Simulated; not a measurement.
Molecular dynamics, with input and output: CH$_{4}$AlF (part 1 of 3)

- system: CH$_{4}$AlF
- method: RKS PBE0-D4/def2-SVP

It belongs to a series of runs on one base structure; here: dynamics from the last frame of an earlier run. Figures and captions count atoms from 1; the log counts them from 0 in places.

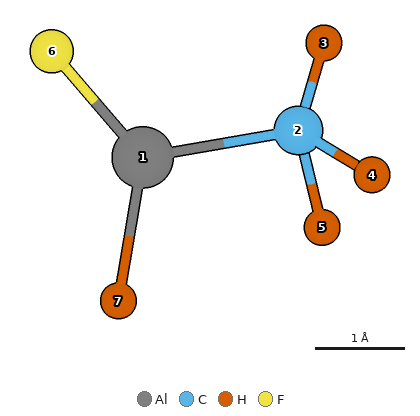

**Figure 1.** The input geometry (ball-and-stick view, seen on its broad side; atoms are numbered from 1 in the order of the input). Sticks mark near contacts. Bond lengths as drawn: Al–C 1.78 Å, Al–F 1.61 Å, Al–H 1.65 Å and C–H 1.10 to 1.28 Å.

## Input
```yaml
crystal:
  periodic: [false, false, false]
  atoms:
    - { symbol: Al, position_ang: [0.086628, -0.273185, 0.105036] }
    - { symbol: C, position_ang: [0.016168, 0.218498, 1.813832] }
    - { symbol: H, position_ang: [0.999479, 0.303028, 2.308666] }
    - { symbol: H, position_ang: [-0.816453, 0.744248, 2.372694] }
    - { symbol: H, position_ang: [-0.823494, -0.697481, 2.137982] }
    - { symbol: F, position_ang: [1.265002, 0.276169, -0.852179] }
    - { symbol: H, position_ang: [-1.259851, -1.158109, -0.25685] }
basis:
  gaussian: { orbitals: def2-SVP }
hamiltonian:
  xc: pbe0
  dispersion: d4
md:
  timestep: 1.0
  n_steps: 250
  ensemble: nvt_langevin
  temperature: 300.0
  initial_velocities: maxwell_boltzmann
  seed: 880225
  friction: 0.001
  temperature_schedule:
    - { n_steps: 62, end_temperature: 300.0 }
    - { n_steps: 188, end_temperature: 600.0 }
```

Command:
```bash
dft run input.yaml --threads 1 --pin off --max-ram 2048MiB --backend cpu --events-out ev --progress --plain --runs-dir out
```

## The program's output
```
Engine: dft, aarch64-unknown-linux-gnu
Functional definition: PBE0
  parameter a = 0.25
  parameter kappa = 0.804
  parameter beta = 0.06672455060314922
  exchange = (1 - a)*pbe_x(kappa = kappa, mu = beta*pi^2/3) + a*exact_x
  correlation = pbe_c(beta = beta)
689 factors; integrals over basis functions are off by at most 3.6e-4 eV
mean field evaluation 1: about -10398.0173 eV, gradient 5.4e1 eV
mean field evaluation 2: about -10393.5384 eV, gradient 7.0e1 eV
mean field evaluation 4: about -10404.1468 eV, gradient 3.1e0 eV
mean field evaluation 8: about -10404.1675 eV, gradient 1.1e-2 eV
mean field -10404.16754603 eV, -382.3461051185 hartree, gradient 6.0e-5 eV, S^2 0.000000; 0 other end points of the search recorded, 0 dependent functions left out
the calculation of the forces begins
reference -10404.16757316 eV, -382.3461061156 hartree; 16, 16 occupied and 50, 50 virtual orbitals, 689 factors
md step     0: t =     0.00 fs  T =   257.1 K (target 300.0 K)  F+E_penalty+E_count = -10404.24068402 eV  E_kin = 0.232668 eV  (22 SCF iters)
these checks for a lower state are left out or cut short: starts, cluster_reference, orbital_swaps, neighbouring_geometries, increment
689 factors; integrals over basis functions are off by at most 3.5e-4 eV
mean field evaluation 16: about -10404.1958 eV, gradient 2.0e-2 eV
mean field -10404.19582553 eV, -382.3471443712 hartree, gradient 1.4e-5 eV, S^2 0.000000; 0 other end points of the search recorded, 0 dependent functions left out
the calculation of the forces begins
reference -10404.19585271 eV, -382.3471453699 hartree; 16, 16 occupied and 50, 50 virtual orbitals, 689 factors
md step     1: t =     1.00 fs  T =   288.4 K (target 300.0 K)  F+E_penalty+E_count = -10404.26940707 eV  E_kin = 0.260949 eV  (23 SCF iters, 3 dispersion substeps)
[... from here on the SCF iterations and repeated set-up lines of each step are left out, up to the last step ...]
md step     2: t =     2.00 fs  T =   503.0 K (target 300.0 K)  F+E_penalty+E_count = -10404.47070364 eV  E_kin = 0.455151 eV  (23 SCF iters, 3 dispersion substeps)
md step     3: t =     3.00 fs  T =   856.2 K (target 300.0 K)  F+E_penalty+E_count = -10404.80332113 eV  E_kin = 0.774695 eV  (23 SCF iters, 3 dispersion substeps)
md step     4: t =     4.00 fs  T =  1249.1 K (target 300.0 K)  F+E_penalty+E_count = -10405.16441336 eV  E_kin = 1.130170 eV  (23 SCF iters, 3 dispersion substeps)
md step     5: t =     5.00 fs  T =  1463.4 K (target 300.0 K)  F+E_penalty+E_count = -10405.37778026 eV  E_kin = 1.324118 eV  (22 SCF iters, 3 dispersion substeps)
md step     6: t =     6.00 fs  T =  1391.4 K (target 300.0 K)  F+E_penalty+E_count = -10405.30667533 eV  E_kin = 1.258924 eV  (23 SCF iters, 5 dispersion substeps)
md step     7: t =     7.00 fs  T =  1258.9 K (target 300.0 K)  F+E_penalty+E_count = -10405.15847059 eV  E_kin = 1.139064 eV  (22 SCF iters, 5 dispersion substeps)
md step     8: t =     8.00 fs  T =  1277.9 K (target 300.0 K)  F+E_penalty+E_count = -10405.19761922 eV  E_kin = 1.156303 eV  (22 SCF iters, 5 dispersion substeps)
md step     9: t =     9.00 fs  T =  1279.3 K (target 300.0 K)  F+E_penalty+E_count = -10405.20564135 eV  E_kin = 1.157533 eV  (22 SCF iters, 5 dispersion substeps)
md step    10: t =    10.00 fs  T =  1124.1 K (target 300.0 K)  F+E_penalty+E_count = -10405.05637875 eV  E_kin = 1.017152 eV  (22 SCF iters, 5 dispersion substeps)
md step    11: t =    11.00 fs  T =   925.7 K (target 300.0 K)  F+E_penalty+E_count = -10404.87066301 eV  E_kin = 0.837614 eV  (23 SCF iters, 5 dispersion substeps)
md step    12: t =    12.00 fs  T =   817.6 K (target 300.0 K)  F+E_penalty+E_count = -10404.76862609 eV  E_kin = 0.739780 eV  (23 SCF iters, 5 dispersion substeps)
md step    13: t =    13.00 fs  T =   863.3 K (target 300.0 K)  F+E_penalty+E_count = -10404.80194891 eV  E_kin = 0.781149 eV  (23 SCF iters, 5 dispersion substeps)
md step    14: t =    14.00 fs  T =  1049.6 K (target 300.0 K)  F+E_penalty+E_count = -10404.97684876 eV  E_kin = 0.949683 eV  (23 SCF iters, 5 dispersion substeps)
md step    15: t =    15.00 fs  T =  1345.9 K (target 300.0 K)  F+E_penalty+E_count = -10405.24423508 eV  E_kin = 1.217834 eV  (23 SCF iters, 5 dispersion substeps)
md step    16: t =    16.00 fs  T =  1581.6 K (target 300.0 K)  F+E_penalty+E_count = -10405.46856564 eV  E_kin = 1.431086 eV  (24 SCF iters, 5 dispersion substeps)
md step    17: t =    17.00 fs  T =  1621.3 K (target 300.0 K)  F+E_penalty+E_count = -10405.50822283 eV  E_kin = 1.467006 eV  (23 SCF iters, 5 dispersion substeps)
md step    18: t =    18.00 fs  T =  1583.1 K (target 300.0 K)  F+E_penalty+E_count = -10405.46205866 eV  E_kin = 1.432453 eV  (22 SCF iters, 5 dispersion substeps)
md step    19: t =    19.00 fs  T =  1546.2 K (target 300.0 K)  F+E_penalty+E_count = -10405.45188146 eV  E_kin = 1.399071 eV  (23 SCF iters, 5 dispersion substeps)
md step    20: t =    20.00 fs  T =  1380.1 K (target 300.0 K)  F+E_penalty+E_count = -10405.30136483 eV  E_kin = 1.248753 eV  (23 SCF iters, 5 dispersion substeps)
md step    21: t =    21.00 fs  T =  1025.2 K (target 300.0 K)  F+E_penalty+E_count = -10404.97107688 eV  E_kin = 0.927650 eV  (22 SCF iters, 5 dispersion substeps)
md step    22: t =    22.00 fs  T =   640.5 K (target 300.0 K)  F+E_penalty+E_count = -10404.61832254 eV  E_kin = 0.579535 eV  (22 SCF iters, 5 dispersion substeps)
md step    23: t =    23.00 fs  T =   373.0 K (target 300.0 K)  F+E_penalty+E_count = -10404.37905476 eV  E_kin = 0.337542 eV  (22 SCF iters, 5 dispersion substeps)
md step    24: t =    24.00 fs  T =   298.3 K (target 300.0 K)  F+E_penalty+E_count = -10404.31499034 eV  E_kin = 0.269941 eV  (23 SCF iters, 5 dispersion substeps)
md step    25: t =    25.00 fs  T =   420.4 K (target 300.0 K)  F+E_penalty+E_count = -10404.42882115 eV  E_kin = 0.380411 eV  (23 SCF iters, 5 dispersion substeps)
md step    26: t =    26.00 fs  T =   672.8 K (target 300.0 K)  F+E_penalty+E_count = -10404.65889139 eV  E_kin = 0.608721 eV  (23 SCF iters, 5 dispersion substeps)
md step    27: t =    27.00 fs  T =   859.9 K (target 300.0 K)  F+E_penalty+E_count = -10404.85305164 eV  E_kin = 0.778099 eV  (23 SCF iters, 5 dispersion substeps)
md step    28: t =    28.00 fs  T =   919.8 K (target 300.0 K)  F+E_penalty+E_count = -10404.88526959 eV  E_kin = 0.832254 eV  (22 SCF iters, 5 dispersion substeps)
md step    29: t =    29.00 fs  T =   982.5 K (target 300.0 K)  F+E_penalty+E_count = -10404.91583135 eV  E_kin = 0.888999 eV  (23 SCF iters, 5 dispersion substeps)
md step    30: t =    30.00 fs  T =  1145.1 K (target 300.0 K)  F+E_penalty+E_count = -10405.08903797 eV  E_kin = 1.036073 eV  (23 SCF iters, 5 dispersion substeps)
md step    31: t =    31.00 fs  T =  1176.7 K (target 300.0 K)  F+E_penalty+E_count = -10405.12150450 eV  E_kin = 1.064732 eV  (24 SCF iters, 5 dispersion substeps)
md step    32: t =    32.00 fs  T =   975.8 K (target 300.0 K)  F+E_penalty+E_count = -10404.92674116 eV  E_kin = 0.882908 eV  (23 SCF iters, 5 dispersion substeps)
md step    33: t =    33.00 fs  T =   712.6 K (target 300.0 K)  F+E_penalty+E_count = -10404.68272033 eV  E_kin = 0.644746 eV  (22 SCF iters, 5 dispersion substeps)
md step    34: t =    34.00 fs  T =   550.4 K (target 300.0 K)  F+E_penalty+E_count = -10404.53413390 eV  E_kin = 0.498054 eV  (23 SCF iters, 5 dispersion substeps)
md step    35: t =    35.00 fs  T =   567.1 K (target 300.0 K)  F+E_penalty+E_count = -10404.53791036 eV  E_kin = 0.513124 eV  (23 SCF iters, 5 dispersion substeps)
md step    36: t =    36.00 fs  T =   737.6 K (target 300.0 K)  F+E_penalty+E_count = -10404.70082838 eV  E_kin = 0.667395 eV  (23 SCF iters, 5 dispersion substeps)
md step    37: t =    37.00 fs  T =  1020.0 K (target 300.0 K)  F+E_penalty+E_count = -10404.96999997 eV  E_kin = 0.922909 eV  (22 SCF iters, 5 dispersion substeps)
md step    38: t =    38.00 fs  T =  1228.0 K (target 300.0 K)  F+E_penalty+E_count = -10405.16951266 eV  E_kin = 1.111114 eV  (22 SCF iters, 5 dispersion substeps)
md step    39: t =    39.00 fs  T =  1161.4 K (target 300.0 K)  F+E_penalty+E_count = -10405.11699352 eV  E_kin = 1.050897 eV  (22 SCF iters, 5 dispersion substeps)
md step    40: t =    40.00 fs  T =  1166.4 K (target 300.0 K)  F+E_penalty+E_count = -10405.09694011 eV  E_kin = 1.055382 eV  (23 SCF iters, 5 dispersion substeps)
md step    41: t =    41.00 fs  T =  1469.1 K (target 300.0 K)  F+E_penalty+E_count = -10405.39539871 eV  E_kin = 1.329247 eV  (23 SCF iters, 5 dispersion substeps)
md step    42: t =    42.00 fs  T =  1623.6 K (target 300.0 K)  F+E_penalty+E_count = -10405.54503691 eV  E_kin = 1.469028 eV  (23 SCF iters, 5 dispersion substeps)
md step    43: t =    43.00 fs  T =  1456.7 K (target 300.0 K)  F+E_penalty+E_count = -10405.39026183 eV  E_kin = 1.318074 eV  (23 SCF iters, 5 dispersion substeps)
md step    44: t =    44.00 fs  T =  1200.7 K (target 300.0 K)  F+E_penalty+E_count = -10405.14482900 eV  E_kin = 1.086453 eV  (23 SCF iters, 5 dispersion substeps)
md step    45: t =    45.00 fs  T =  1011.6 K (target 300.0 K)  F+E_penalty+E_count = -10404.96974522 eV  E_kin = 0.915358 eV  (22 SCF iters, 5 dispersion substeps)
md step    46: t =    46.00 fs  T =   948.4 K (target 300.0 K)  F+E_penalty+E_count = -10404.91436855 eV  E_kin = 0.858154 eV  (23 SCF iters, 5 dispersion substeps)
md step    47: t =    47.00 fs  T =   982.8 K (target 300.0 K)  F+E_penalty+E_count = -10404.97464012 eV  E_kin = 0.889275 eV  (23 SCF iters, 5 dispersion substeps)
md step    48: t =    48.00 fs  T =  1107.6 K (target 300.0 K)  F+E_penalty+E_count = -10405.10383561 eV  E_kin = 1.002147 eV  (23 SCF iters, 5 dispersion substeps)
md step    49: t =    49.00 fs  T =  1154.4 K (target 300.0 K)  F+E_penalty+E_count = -10405.16926775 eV  E_kin = 1.044567 eV  (24 SCF iters, 5 dispersion substeps)
md step    50: t =    50.00 fs  T =   970.6 K (target 300.0 K)  F+E_penalty+E_count = -10405.00283577 eV  E_kin = 0.878256 eV  (22 SCF iters, 5 dispersion substeps)
md step    51: t =    51.00 fs  T =   746.6 K (target 300.0 K)  F+E_penalty+E_count = -10404.76617249 eV  E_kin = 0.675570 eV  (23 SCF iters, 5 dispersion substeps)
md step    52: t =    52.00 fs  T =   903.6 K (target 300.0 K)  F+E_penalty+E_count = -10404.92481719 eV  E_kin = 0.817636 eV  (22 SCF iters, 5 dispersion substeps)
md step    53: t =    53.00 fs  T =  1166.5 K (target 300.0 K)  F+E_penalty+E_count = -10405.18873813 eV  E_kin = 1.055482 eV  (23 SCF iters, 5 dispersion substeps)
md step    54: t =    54.00 fs  T =  1162.4 K (target 300.0 K)  F+E_penalty+E_count = -10405.17117156 eV  E_kin = 1.051722 eV  (22 SCF iters, 5 dispersion substeps)
md step    55: t =    55.00 fs  T =   943.8 K (target 300.0 K)  F+E_penalty+E_count = -10404.96208758 eV  E_kin = 0.853997 eV  (22 SCF iters, 5 dispersion substeps)
md step    56: t =    56.00 fs  T =   669.0 K (target 300.0 K)  F+E_penalty+E_count = -10404.73103238 eV  E_kin = 0.605283 eV  (23 SCF iters, 5 dispersion substeps)
md step    57: t =    57.00 fs  T =   503.0 K (target 300.0 K)  F+E_penalty+E_count = -10404.58485886 eV  E_kin = 0.455130 eV  (23 SCF iters, 5 dispersion substeps)
md step    58: t =    58.00 fs  T =   500.4 K (target 300.0 K)  F+E_penalty+E_count = -10404.57375044 eV  E_kin = 0.452755 eV  (22 SCF iters, 5 dispersion substeps)
md step    59: t =    59.00 fs  T =   630.5 K (target 300.0 K)  F+E_penalty+E_count = -10404.70270903 eV  E_kin = 0.570491 eV  (23 SCF iters, 5 dispersion substeps)
md step    60: t =    60.00 fs  T =   831.1 K (target 300.0 K)  F+E_penalty+E_count = -10404.90389629 eV  E_kin = 0.751972 eV  (24 SCF iters, 5 dispersion substeps)
md step    61: t =    61.00 fs  T =   953.5 K (target 300.0 K)  F+E_penalty+E_count = -10405.02195546 eV  E_kin = 0.862786 eV  (23 SCF iters, 5 dispersion substeps)
md step    62: t =    62.00 fs  T =   838.6 K (target 300.0 K)  F+E_penalty+E_count = -10404.91934853 eV  E_kin = 0.758794 eV  (23 SCF iters, 5 dispersion substeps)
md step    63: t =    63.00 fs  T =   759.8 K (target 300.8 K)  F+E_penalty+E_count = -10404.80777397 eV  E_kin = 0.687501 eV  (22 SCF iters, 5 dispersion substeps)
md step    64: t =    64.00 fs  T =  1015.0 K (target 302.4 K)  F+E_penalty+E_count = -10405.06840470 eV  E_kin = 0.918369 eV  (22 SCF iters, 5 dispersion substeps)
md step    65: t =    65.00 fs  T =  1287.7 K (target 304.0 K)  F+E_penalty+E_count = -10405.37016843 eV  E_kin = 1.165135 eV  (23 SCF iters, 3 dispersion substeps)
md step    66: t =    66.00 fs  T =  1318.1 K (target 305.6 K)  F+E_penalty+E_count = -10405.36629986 eV  E_kin = 1.192643 eV  (23 SCF iters, 3 dispersion substeps)
md step    67: t =    67.00 fs  T =  1127.2 K (target 307.2 K)  F+E_penalty+E_count = -10405.17007124 eV  E_kin = 1.019894 eV  (23 SCF iters, 3 dispersion substeps)
md step    68: t =    68.00 fs  T =   919.4 K (target 308.8 K)  F+E_penalty+E_count = -10404.98818510 eV  E_kin = 0.831913 eV  (23 SCF iters, 3 dispersion substeps)
md step    69: t =    69.00 fs  T =   861.9 K (target 310.4 K)  F+E_penalty+E_count = -10404.93157551 eV  E_kin = 0.779842 eV  (23 SCF iters, 3 dispersion substeps)
md step    70: t =    70.00 fs  T =   952.9 K (target 312.0 K)  F+E_penalty+E_count = -10405.02063540 eV  E_kin = 0.862233 eV  (22 SCF iters, 3 dispersion substeps)
md step    71: t =    71.00 fs  T =  1164.1 K (target 313.6 K)  F+E_penalty+E_count = -10405.22459699 eV  E_kin = 1.053273 eV  (22 SCF iters, 3 dispersion substeps)
md step    72: t =    72.00 fs  T =  1372.7 K (target 315.2 K)  F+E_penalty+E_count = -10405.45010512 eV  E_kin = 1.242029 eV  (23 SCF iters, 3 dispersion substeps)
md step    73: t =    73.00 fs  T =  1413.5 K (target 316.8 K)  F+E_penalty+E_count = -10405.50448124 eV  E_kin = 1.278963 eV  (23 SCF iters, 3 dispersion substeps)
md step    74: t =    74.00 fs  T =  1179.8 K (target 318.4 K)  F+E_penalty+E_count = -10405.24857004 eV  E_kin = 1.067540 eV  (23 SCF iters, 3 dispersion substeps)
md step    75: t =    75.00 fs  T =  1021.7 K (target 319.9 K)  F+E_penalty+E_count = -10405.08366005 eV  E_kin = 0.924468 eV  (23 SCF iters, 3 dispersion substeps)
md step    76: t =    76.00 fs  T =  1207.9 K (target 321.5 K)  F+E_penalty+E_count = -10405.30373954 eV  E_kin = 1.092966 eV  (22 SCF iters, 3 dispersion substeps)
md step    77: t =    77.00 fs  T =  1253.3 K (target 323.1 K)  F+E_penalty+E_count = -10405.36001505 eV  E_kin = 1.134022 eV  (22 SCF iters, 3 dispersion substeps)
md step    78: t =    78.00 fs  T =  1029.3 K (target 324.7 K)  F+E_penalty+E_count = -10405.12378293 eV  E_kin = 0.931321 eV  (23 SCF iters, 3 dispersion substeps)
md step    79: t =    79.00 fs  T =   711.6 K (target 326.3 K)  F+E_penalty+E_count = -10404.83314646 eV  E_kin = 0.643889 eV  (23 SCF iters, 3 dispersion substeps)
md step    80: t =    80.00 fs  T =   532.0 K (target 327.9 K)  F+E_penalty+E_count = -10404.65806470 eV  E_kin = 0.481395 eV  (23 SCF iters, 3 dispersion substeps)
md step    81: t =    81.00 fs  T =   524.1 K (target 329.5 K)  F+E_penalty+E_count = -10404.65854135 eV  E_kin = 0.474211 eV  (23 SCF iters, 3 dispersion substeps)
md step    82: t =    82.00 fs  T =   709.0 K (target 331.1 K)  F+E_penalty+E_count = -10404.82890697 eV  E_kin = 0.641502 eV  (23 SCF iters, 3 dispersion substeps)
md step    83: t =    83.00 fs  T =   974.5 K (target 332.7 K)  F+E_penalty+E_count = -10405.08529421 eV  E_kin = 0.881791 eV  (23 SCF iters, 3 dispersion substeps)
md step    84: t =    84.00 fs  T =  1083.0 K (target 334.3 K)  F+E_penalty+E_count = -10405.21621858 eV  E_kin = 0.979952 eV  (23 SCF iters, 3 dispersion substeps)
md step    85: t =    85.00 fs  T =   826.5 K (target 335.9 K)  F+E_penalty+E_count = -10404.96954363 eV  E_kin = 0.747801 eV  (24 SCF iters, 3 dispersion substeps)
md step    86: t =    86.00 fs  T =   552.4 K (target 337.5 K)  F+E_penalty+E_count = -10404.68524736 eV  E_kin = 0.499827 eV  (23 SCF iters, 3 dispersion substeps)
md step    87: t =    87.00 fs  T =   820.3 K (target 339.1 K)  F+E_penalty+E_count = -10404.98899013 eV  E_kin = 0.742205 eV  (23 SCF iters, 3 dispersion substeps)
md step    88: t =    88.00 fs  T =  1069.1 K (target 340.7 K)  F+E_penalty+E_count = -10405.24272418 eV  E_kin = 0.967366 eV  (23 SCF iters, 3 dispersion substeps)
md step    89: t =    89.00 fs  T =   944.0 K (target 342.3 K)  F+E_penalty+E_count = -10405.11036767 eV  E_kin = 0.854162 eV  (22 SCF iters, 3 dispersion substeps)
md step    90: t =    90.00 fs  T =   663.5 K (target 343.9 K)  F+E_penalty+E_count = -10404.85418486 eV  E_kin = 0.600340 eV  (22 SCF iters, 3 dispersion substeps)
md step    91: t =    91.00 fs  T =   482.3 K (target 345.5 K)  F+E_penalty+E_count = -10404.68674623 eV  E_kin = 0.436414 eV  (23 SCF iters, 3 dispersion substeps)
md step    92: t =    92.00 fs  T =   464.0 K (target 347.1 K)  F+E_penalty+E_count = -10404.68226565 eV  E_kin = 0.419866 eV  (23 SCF iters, 3 dispersion substeps)
md step    93: t =    93.00 fs  T =   647.4 K (target 348.7 K)  F+E_penalty+E_count = -10404.85207325 eV  E_kin = 0.585744 eV  (23 SCF iters, 3 dispersion substeps)
md step    94: t =    94.00 fs  T =   958.3 K (target 350.3 K)  F+E_penalty+E_count = -10405.14222812 eV  E_kin = 0.867065 eV  (24 SCF iters, 3 dispersion substeps)
md step    95: t =    95.00 fs  T =  1176.0 K (target 351.9 K)  F+E_penalty+E_count = -10405.36685181 eV  E_kin = 1.064079 eV  (24 SCF iters, 3 dispersion substeps)
md step    96: t =    96.00 fs  T =  1060.7 K (target 353.5 K)  F+E_penalty+E_count = -10405.25904521 eV  E_kin = 0.959747 eV  (23 SCF iters, 3 dispersion substeps)
md step    97: t =    97.00 fs  T =   841.8 K (target 355.1 K)  F+E_penalty+E_count = -10405.01871330 eV  E_kin = 0.761645 eV  (23 SCF iters, 3 dispersion substeps)
md step    98: t =    98.00 fs  T =  1050.1 K (target 356.6 K)  F+E_penalty+E_count = -10405.25727795 eV  E_kin = 0.950178 eV  (22 SCF iters, 3 dispersion substeps)
md step    99: t =    99.00 fs  T =  1321.6 K (target 358.2 K)  F+E_penalty+E_count = -10405.52210368 eV  E_kin = 1.195827 eV  (23 SCF iters, 3 dispersion substeps)
md step   100: t =   100.00 fs  T =  1242.5 K (target 359.8 K)  F+E_penalty+E_count = -10405.43481831 eV  E_kin = 1.124274 eV  (23 SCF iters, 3 dispersion substeps)
md step   101: t =   101.00 fs  T =  1024.9 K (target 361.4 K)  F+E_penalty+E_count = -10405.21424919 eV  E_kin = 0.927379 eV  (23 SCF iters, 3 dispersion substeps)
md step   102: t =   102.00 fs  T =   839.7 K (target 363.0 K)  F+E_penalty+E_count = -10405.04375098 eV  E_kin = 0.759742 eV  (24 SCF iters, 3 dispersion substeps)
md step   103: t =   103.00 fs  T =   807.1 K (target 364.6 K)  F+E_penalty+E_count = -10404.99753089 eV  E_kin = 0.730292 eV  (22 SCF iters, 3 dispersion substeps)
md step   104: t =   104.00 fs  T =   915.2 K (target 366.2 K)  F+E_penalty+E_count = -10405.09889557 eV  E_kin = 0.828108 eV  (22 SCF iters, 3 dispersion substeps)
```

The PBE0-D4/def2-SVP dynamics run behind this (7 atoms in its input) took 6.7 min on one thread of Arm Neoverse V1, with a peak memory of 0.12 GiB. The host was shared, and the program was a development build.
